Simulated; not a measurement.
## Geometry relaxation, with input and output: CH5FNSn

System: CH5FNSn, multiplicity 2.
Method: PBE0/def2-SVP, UKS, core potentials def2-SVP.

Figures and captions count atoms from 1; the log counts them from 0 in places.

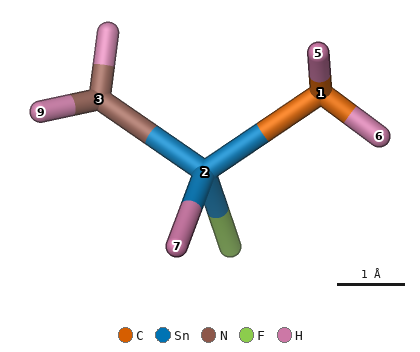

Figure 1. The structure as given in the input (stick view, seen at a tilt; atoms are numbered from 1 in the order of the input). Sticks mark near contacts.

Summary:

| quantity | value |
| --- | --- |
| outcome | converged |
| total energy | −409.598199 hartree |
| basis functions | 93 |
| largest force | 0.007 eV/Å |
| ⟨S²⟩ | 0.755 |
| SCF solution under orbital rotations | stable |
| dipole moment | 3.96 D |
| hardware | 1 thread of Arm Neoverse V1, 24 GiB of memory available, shared host |
| wall time | 1.7 min |
| peak memory | 0.28 GiB |

Input file:
```yaml
crystal:
  periodic: [false, false, false]
  atoms:
    - {symbol: C, position_ang: [-1.023300, 1.186900, 0.305600]}
    - {symbol: Sn, position_ang: [-0.012600, -0.424100, -0.632800]}
    - {symbol: N, position_ang: [1.522200, -1.085200, 0.465800]}
    - {symbol: F, position_ang: [-1.308600, -1.855400, -0.593400]}
    - {symbol: H, position_ang: [-0.432400, 2.100700, 0.242800]}
    - {symbol: H, position_ang: [-1.985300, 1.342500, -0.181300]}
    - {symbol: H, position_ang: [0.413300, -0.329300, -2.280300]}
    - {symbol: H, position_ang: [1.719700, -0.610700, 1.333200]}
    - {symbol: H, position_ang: [2.381600, -1.312000, -0.009700]}
basis:
  gaussian:
    orbitals: def2-SVP
magnetization:
  spin_polarized: true
  initial_magnetization: 1
hamiltonian:
  xc: {name: PBE0}
relax: {}
```

Launch command:
```bash
dft run in.yaml --threads 1 --pin off --max-ram 3480MiB --events-out events.jsonl --progress --plain --runs-dir runs
```

What the program printed:
```
The last accepted step is kept in runs//last_step.txt (removed where the run ends without a failure and the disk answers)
Functional definition: PBE0
  name "PBE0"
  parameter a = 0.25
  parameter kappa = 0.804
  parameter beta = 0.06672455060314922
  exchange = (1 - a)*pbe_x(kappa = kappa, mu = beta*pi^2/3) + a*exact_x
  correlation = pbe_c(beta = beta)
1108 factors; integrals over basis functions are off by at most 3.4e-4 eV
mean field evaluation 1: about -11136.2305 eV, gradient 4.7e1 eV
mean field evaluation 2: about -11118.5742 eV, gradient 7.6e1 eV
mean field evaluation 4: about -11145.2665 eV, gradient 4.6e0 eV
mean field evaluation 8: about -11145.4210 eV, gradient 1.5e-1 eV
mean field evaluation 16: about -11145.4214 eV, gradient 1.3e-4 eV
mean field -11145.42139633 eV, -409.5866816774 hartree, gradient 1.8e-5 eV, S^2 0.754087; 0 other end points of the search recorded, 0 dependent functions left out
the calculation of the forces begins
reference -11145.42142689 eV, -409.5866828003 hartree; 25, 24 occupied and 68, 69 virtual orbitals, 1108 factors
relax step   1: F+E_penalty+E_count = -11145.42139633 eV  Δ(F+E_penalty+E_count) = +0.000e0 eV  max|allowed force component| = 1.433e0 eV/Å  Δτ_max = 0.0000 Å  (31 SCF iters, accepted)
these checks for a lower state are left out or cut short: starts, cluster_reference, orbital_swaps, neighbouring_geometries, increment
1108 factors; integrals over basis functions are off by at most 5.2e-4 eV
mean field -11145.60187228 eV, -409.5933140460 hartree, gradient 2.8e-5 eV, S^2 0.755203; 0 other end points of the search recorded, 0 dependent functions left out
[... from here on the field's lines of each further geometry are left out, up to the last ...]
relax step   2: F+E_penalty+E_count = -11145.60187228 eV  Δ(F+E_penalty+E_count) = -1.805e-1 eV  max|allowed force component| = 1.836e0 eV/Å  Δτ_max = 0.1978 Å  (32 SCF iters, accepted)
relax step   3: F+E_penalty+E_count = -11145.70674050 eV  Δ(F+E_penalty+E_count) = -1.049e-1 eV  max|allowed force component| = 6.298e-1 eV/Å  Δτ_max = 0.0941 Å  (33 SCF iters, accepted)
relax step   4: F+E_penalty+E_count = -11145.73038442 eV  Δ(F+E_penalty+E_count) = -2.364e-2 eV  max|allowed force component| = 2.175e-1 eV/Å  Δτ_max = 0.2000 Å  (33 SCF iters, accepted)
relax step   5: F+E_penalty+E_count = -11145.73389815 eV  Δ(F+E_penalty+E_count) = -3.514e-3 eV  max|allowed force component| = 4.883e-2 eV/Å  Δτ_max = 0.0505 Å  (34 SCF iters, accepted)
relax step   6: F+E_penalty+E_count = -11145.73438664 eV  Δ(F+E_penalty+E_count) = -4.885e-4 eV  max|allowed force component| = 1.968e-2 eV/Å  Δτ_max = 0.0356 Å  (34 SCF iters, accepted)
relax step   7: F+E_penalty+E_count = -11145.73454779 eV  Δ(F+E_penalty+E_count) = -1.612e-4 eV  max|allowed force component| = 2.549e-2 eV/Å  Δτ_max = 0.0202 Å  (27 SCF iters, accepted)
relax step   8: F+E_penalty+E_count = -11145.73461838 eV  Δ(F+E_penalty+E_count) = -7.059e-5 eV  max|allowed force component| = 3.070e-3 eV/Å  Δτ_max = 0.0128 Å  (26 SCF iters, accepted)
relax step   9: F+E_penalty+E_count = -11145.73468062 eV  Δ(F+E_penalty+E_count) = -6.224e-5 eV  max|allowed force component| = 1.500e-2 eV/Å  Δτ_max = 0.0289 Å  (34 SCF iters, accepted)
relax step  10: F+E_penalty+E_count = -11145.73471177 eV  Δ(F+E_penalty+E_count) = -3.116e-5 eV  max|allowed force component| = 2.034e-2 eV/Å  Δτ_max = 0.0208 Å  (26 SCF iters, accepted)
relax step  11: F+E_penalty+E_count = -11145.73474704 eV  Δ(F+E_penalty+E_count) = -3.527e-5 eV  max|allowed force component| = 1.394e-2 eV/Å  Δτ_max = 0.0177 Å  (27 SCF iters, accepted)
relax step  12: F+E_penalty+E_count = -11145.73476037 eV  Δ(F+E_penalty+E_count) = -1.333e-5 eV  max|allowed force component| = 1.297e-2 eV/Å  Δτ_max = 0.0213 Å  (27 SCF iters, accepted)
the calculation of the forces begins
reference -11145.73480279 eV, -409.5981991520 hartree; 25, 24 occupied and 68, 69 virtual orbitals, 1108 factors
relax step  13: F+E_penalty+E_count = -11145.73477161 eV  Δ(F+E_penalty+E_count) = -1.124e-5 eV  max|allowed force component| = 6.412e-3 eV/Å  Δτ_max = 0.0078 Å  (26 SCF iters, accepted)
```

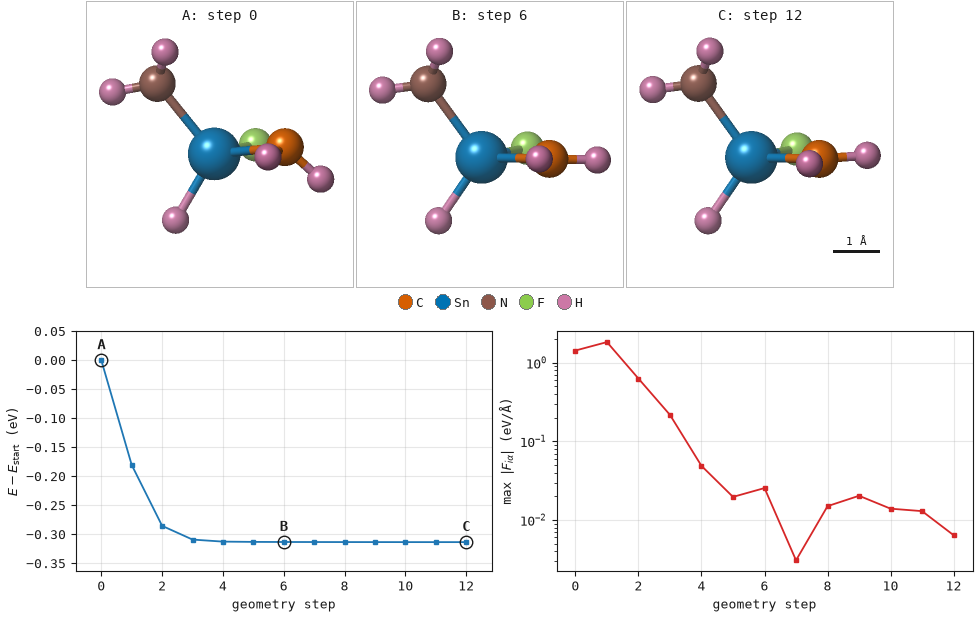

Figure 2. Frames of the relaxation (ball-and-stick view, seen at a tilt) above the curves, on which the letters mark them (the first geometry is step 0 here and step 1 in the log).

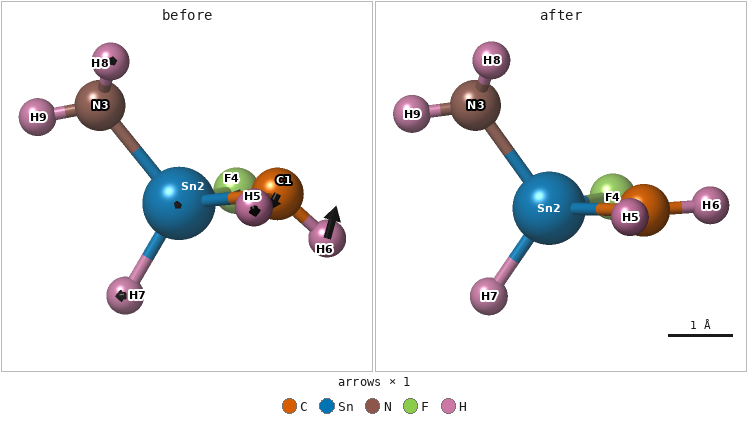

Figure 3. Before (left) and after (right) the relaxation, at one scale (ball-and-stick view, seen at a tilt). The black arrows give the displacements, at true length. H6 moves most after the best rigid fit: 0.55 Å. Largest moves by element: H 0.55 Å, C 0.29 Å, Sn 0.10 Å, F 0.10 Å, N 0.03 Å. Distances before and after: Sn2–F4 1.931 → 1.947 Å, C1–Sn2 2.121 → 2.107 Å, Sn2–N3 2.000 → 2.012 Å, N3–H8 1.008 → 1.015 Å. Among the angles that change: Sn2–C1–H5 110.7° → 122.8°, Sn2–C1–H6 109.4° → 120.5°, H5–C1–H6 109.5° → 116.6°. After 12 geometry steps the energy has fallen by 0.313 eV. The largest force component goes from 1.4 to 0.0064 eV/Å. (Atoms are counted from 1 in the order of the input.)

```
1108 factors; integrals over basis functions are off by at most 5.0e-4 eV
mean field -11145.73477161 eV, -409.5981980063 hartree, gradient 1.6e-5 eV, S^2 0.755085; 1 other end points of the search recorded, 0 dependent functions left out
the calculation of the forces begins
reference -11145.73480279 eV, -409.5981991520 hartree; 25, 24 occupied and 68, 69 virtual orbitals, 1108 factors
Total energy: -11145.73480279 eV, -409.5981991520 hartree
Atom 0 at    -0.958726     1.261439     0.031463 Å, force    -0.002714     0.003338     0.003739 eV/Å
Atom 1 at     0.019966    -0.442165    -0.729296 Å, force    -0.001845     0.002426    -0.001989 eV/Å
Atom 2 at     1.495279    -1.090901     0.475261 Å, force    -0.001982    -0.001465    -0.002589 eV/Å
Atom 3 at    -1.361341    -1.812810    -0.671632 Å, force    -0.000146    -0.002211     0.001908 eV/Å
Atom 4 at    -0.466808     2.234947     0.128446 Å, force    -0.002767    -0.002800    -0.000212 eV/Å
Atom 5 at    -2.007814     1.208237     0.341086 Å, force     0.006412     0.000400    -0.002391 eV/Å
Atom 6 at     0.547889    -0.428391    -2.355474 Å, force     0.001983    -0.000123     0.001730 eV/Å
Atom 7 at     1.607209    -0.632362     1.373450 Å, force    -0.000164     0.000102    -0.002699 eV/Å
Atom 8 at     2.398947    -1.284593     0.056596 Å, force     0.001223     0.000333     0.002504 eV/Å
Dipole moment:     0.503441     0.649540     0.053250 e Å
```

Trajectory as extended XYZ (Å, eV, eV/Å), 13 frames, from step=1 to step=13:
```
9
Properties=species:S:1:pos:R:3:forces:R:3 step=1 energy=-11145.42140
C    -1.0233    1.1869    0.3056    0.4852  -0.0709  -1.4334
Sn   -0.0126   -0.4241   -0.6328    0.0560  -0.0773   0.4780
N     1.5222   -1.0852    0.4658   -0.0146  -0.0854  -0.0531
F    -1.3086   -1.8554   -0.5934   -0.2990  -0.3336  -0.0668
H    -0.4324    2.1007    0.2428    0.1257   0.4091   0.6205
H    -1.9853    1.3425   -0.1813   -0.6388   0.0273   0.4299
H     0.4133   -0.3293   -2.2803   -0.0003   0.1065  -0.1178
H     1.7197   -0.6107    1.3332    0.0184   0.1256   0.2786
H     2.3816   -1.3120   -0.0097    0.2674  -0.1015  -0.1359
9
Properties=species:S:1:pos:R:3:forces:R:3 step=2 energy=-11145.60187
C    -0.9736    1.2036    0.1148   -1.0132   1.8357  -0.1138
Sn    0.0049   -0.4993   -0.6405   -0.0593   0.2317  -0.1767
N     1.5512   -1.1093    0.4773   -0.0368  -0.0391   0.0971
F    -1.3300   -1.9112   -0.6059    0.0010  -0.0434   0.0289
H    -0.4635    2.1955    0.3377   -0.2381  -1.2512  -0.1106
H    -2.0790    1.4060   -0.0861    1.2239  -0.5912   0.2882
H     0.4150   -0.3322   -2.2965    0.0435  -0.1267   0.0019
H     1.7295   -0.6135    1.3432   -0.0104   0.0122   0.0496
H     2.4200   -1.3262    0.0059    0.0893  -0.0280  -0.0646
9
Properties=species:S:1:pos:R:3:forces:R:3 step=3 energy=-11145.70674
C    -0.9763    1.2410    0.0736   -0.3684   0.6298   0.0356
Sn    0.0057   -0.4688   -0.6778    0.0085   0.0754  -0.1343
N     1.5333   -1.0858    0.4715   -0.0352   0.0345   0.0411
F    -1.3176   -1.8923   -0.6140   -0.0511  -0.0028   0.0285
H    -0.4531    2.1660    0.3880   -0.0226  -0.4488  -0.0722
H    -2.0737    1.3819   -0.0148    0.4340  -0.2659   0.0409
H     0.4445   -0.4123   -2.3362    0.0163  -0.0273   0.0670
H     1.7034   -0.5887    1.3386   -0.0002   0.0054   0.0328
H     2.4084   -1.3276    0.0209    0.0188  -0.0004  -0.0394
9
Properties=species:S:1:pos:R:3:forces:R:3 step=4 energy=-11145.73038
C    -0.9639    1.2632    0.0298   -0.1409   0.0292   0.0435
Sn    0.0020   -0.4572   -0.7115    0.0184   0.0060   0.1106
N     1.5095   -1.0727    0.4733    0.0386  -0.0338  -0.1039
F    -1.3598   -1.8498   -0.6404    0.0285   0.0538   0.0135
H    -0.4142    2.1773    0.2946   -0.1143  -0.1084  -0.0250
H    -2.0577    1.2757    0.1539    0.2175   0.0541   0.0029
H     0.5052   -0.4423   -2.3391    0.0322  -0.0271  -0.0914
H     1.6539   -0.6124    1.3652   -0.0383   0.0272   0.0092
H     2.3994   -1.2684    0.0242   -0.0417  -0.0011   0.0407
9
Properties=species:S:1:pos:R:3:forces:R:3 step=5 energy=-11145.73390
C    -0.9686    1.2597    0.0314    0.0488   0.0148   0.0037
Sn    0.0108   -0.4496   -0.7191   -0.0221  -0.0091  -0.0030
N     1.5077   -1.0750    0.4695   -0.0220   0.0037  -0.0139
F    -1.3590   -1.8326   -0.6412    0.0162   0.0215  -0.0047
H    -0.4328    2.1870    0.2614   -0.0108  -0.0070  -0.0017
H    -2.0495    1.2649    0.2025   -0.0133  -0.0206  -0.0004
H     0.5263   -0.4463   -2.3503   -0.0112  -0.0069   0.0063
H     1.6402   -0.6105    1.3612   -0.0021   0.0027   0.0059
H     2.3996   -1.2842    0.0345    0.0164   0.0009   0.0079
9
Properties=species:S:1:pos:R:3:forces:R:3 step=6 energy=-11145.73439
C    -0.9631    1.2611    0.0285   -0.0100  -0.0091   0.0116
Sn    0.0130   -0.4473   -0.7251   -0.0072  -0.0087  -0.0144
N     1.5049   -1.0741    0.4684   -0.0019  -0.0009  -0.0074
F    -1.3612   -1.8249   -0.6472    0.0016   0.0069   0.0023
H    -0.4339    2.1954    0.2416   -0.0045   0.0114  -0.0012
H    -2.0393    1.2481    0.2322    0.0197  -0.0021  -0.0065
H     0.5266   -0.4524   -2.3567   -0.0019   0.0020   0.0116
H     1.6246   -0.6189    1.3671   -0.0008  -0.0001  -0.0078
H     2.4030   -1.2736    0.0411    0.0050   0.0006   0.0118
9
Properties=species:S:1:pos:R:3:forces:R:3 step=7 energy=-11145.73455
C    -0.9598    1.2601    0.0321   -0.0255   0.0031   0.0008
Sn    0.0150   -0.4461   -0.7275    0.0043  -0.0016  -0.0062
N     1.5046   -1.0757    0.4670    0.0015  -0.0011   0.0021
F    -1.3630   -1.8193   -0.6485   -0.0048  -0.0029   0.0011
H    -0.4400    2.2043    0.2245    0.0014   0.0010  -0.0006
H    -2.0338    1.2385    0.2470    0.0215  -0.0012  -0.0022
H     0.5286   -0.4516   -2.3587   -0.0010   0.0043   0.0073
H     1.6172   -0.6243    1.3686    0.0029  -0.0029  -0.0100
H     2.4059   -1.2726    0.0453   -0.0003   0.0012   0.0077
9
Properties=species:S:1:pos:R:3:forces:R:3 step=8 energy=-11145.73462
C    -0.9602    1.2602    0.0316    0.0014   0.0010  -0.0010
Sn    0.0155   -0.4460   -0.7276   -0.0031   0.0003  -0.0022
N     1.5036   -1.0778    0.4679    0.0010  -0.0027   0.0026
F    -1.3639   -1.8181   -0.6516    0.0016   0.0001   0.0010
H    -0.4430    2.2081    0.2129   -0.0009  -0.0002  -0.0012
H    -2.0310    1.2341    0.2587    0.0008  -0.0012   0.0010
H     0.5314   -0.4479   -2.3575    0.0000   0.0020  -0.0011
H     1.6167   -0.6236    1.3678    0.0011   0.0001   0.0010
H     2.4055   -1.2756    0.0477   -0.0020   0.0005   0.0001
9
Properties=species:S:1:pos:R:3:forces:R:3 step=9 energy=-11145.73468
C    -0.9596    1.2608    0.0313    0.0060   0.0093   0.0021
Sn    0.0172   -0.4443   -0.7292   -0.0057  -0.0022   0.0032
N     1.5009   -1.0816    0.4692    0.0029  -0.0022   0.0043
F    -1.3630   -1.8160   -0.6566    0.0037   0.0034  -0.0012
H    -0.4495    2.2177    0.1869   -0.0118  -0.0150  -0.0031
H    -2.0243    1.2238    0.2848    0.0070   0.0039   0.0000
H     0.5362   -0.4414   -2.3577    0.0012   0.0006  -0.0057
H     1.6124   -0.6260    1.3686   -0.0005   0.0024   0.0075
H     2.4043   -1.2796    0.0524   -0.0029  -0.0001  -0.0072
9
Properties=species:S:1:pos:R:3:forces:R:3 step=10 energy=-11145.73471
C    -0.9593    1.2609    0.0322    0.0056   0.0134   0.0017
Sn    0.0182   -0.4437   -0.7288   -0.0081  -0.0013  -0.0009
N     1.4995   -1.0846    0.4711    0.0015  -0.0027   0.0047
F    -1.3628   -1.8149   -0.6619    0.0056   0.0034   0.0010
H    -0.4546    2.2238    0.1677   -0.0160  -0.0203  -0.0016
H    -2.0200    1.2183    0.3020    0.0122   0.0052  -0.0006
H     0.5392   -0.4366   -2.3568    0.0024   0.0003  -0.0037
H     1.6115   -0.6277    1.3698   -0.0021   0.0031   0.0082
H     2.4030   -1.2822    0.0545   -0.0010  -0.0010  -0.0089
9
Properties=species:S:1:pos:R:3:forces:R:3 step=11 energy=-11145.73475
C    -0.9589    1.2611    0.0313   -0.0002   0.0081   0.0038
Sn    0.0189   -0.4430   -0.7299   -0.0055   0.0010  -0.0002
N     1.4971   -1.0865    0.4727    0.0027  -0.0025   0.0025
F    -1.3618   -1.8143   -0.6649    0.0031   0.0022  -0.0015
H    -0.4588    2.2281    0.1528   -0.0125  -0.0139  -0.0014
H    -2.0149    1.2134    0.3182    0.0130   0.0056  -0.0024
H     0.5430   -0.4330   -2.3573    0.0004  -0.0014   0.0011
H     1.6093   -0.6286    1.3710   -0.0024   0.0021   0.0030
H     2.4006   -1.2839    0.0558    0.0015  -0.0010  -0.0049
9
Properties=species:S:1:pos:R:3:forces:R:3 step=12 energy=-11145.73476
C    -0.9591    1.2619    0.0331   -0.0083   0.0030  -0.0008
Sn    0.0191   -0.4417   -0.7284    0.0045  -0.0033  -0.0053
N     1.4957   -1.0902    0.4743   -0.0015   0.0010   0.0044
F    -1.3605   -1.8142   -0.6701   -0.0019   0.0018   0.0015
H    -0.4657    2.2345    0.1337   -0.0057  -0.0074   0.0013
H    -2.0109    1.2104    0.3342    0.0130   0.0031  -0.0013
H     0.5481   -0.4297   -2.3544   -0.0021   0.0023   0.0018
H     1.6091   -0.6318    1.3723   -0.0002  -0.0008  -0.0016
H     2.3986   -1.2858    0.0551    0.0021   0.0003  -0.0001
9
Properties=species:S:1:pos:R:3:forces:R:3 step=13 energy=-11145.73477
C    -0.9587    1.2614    0.0315   -0.0027   0.0033   0.0037
Sn    0.0200   -0.4422   -0.7293   -0.0018   0.0024  -0.0020
N     1.4953   -1.0909    0.4753   -0.0020  -0.0015  -0.0026
F    -1.3613   -1.8128   -0.6716   -0.0001  -0.0022   0.0019
H    -0.4668    2.2349    0.1284   -0.0028  -0.0028  -0.0002
H    -2.0078    1.2082    0.3411    0.0064   0.0004  -0.0024
H     0.5479   -0.4284   -2.3555    0.0020  -0.0001   0.0017
H     1.6072   -0.6324    1.3735   -0.0002   0.0001  -0.0027
H     2.3989   -1.2846    0.0566    0.0012   0.0003   0.0025
```

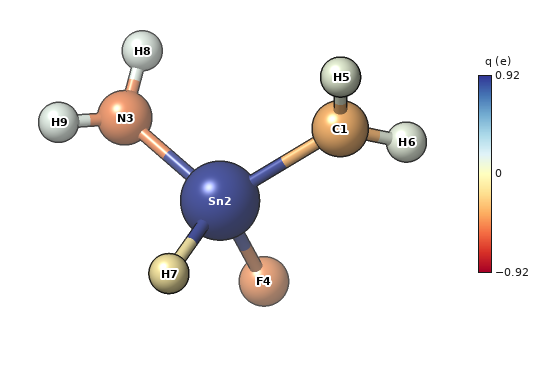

Figure 4. Mulliken charges, as the colour of each atom (ball-and-stick view, seen at a tilt; atoms are numbered from 1 in the order of the input). By element: C −0.34, Sn +0.88, N −0.47, F −0.45 and H −0.10 to +0.14 e.
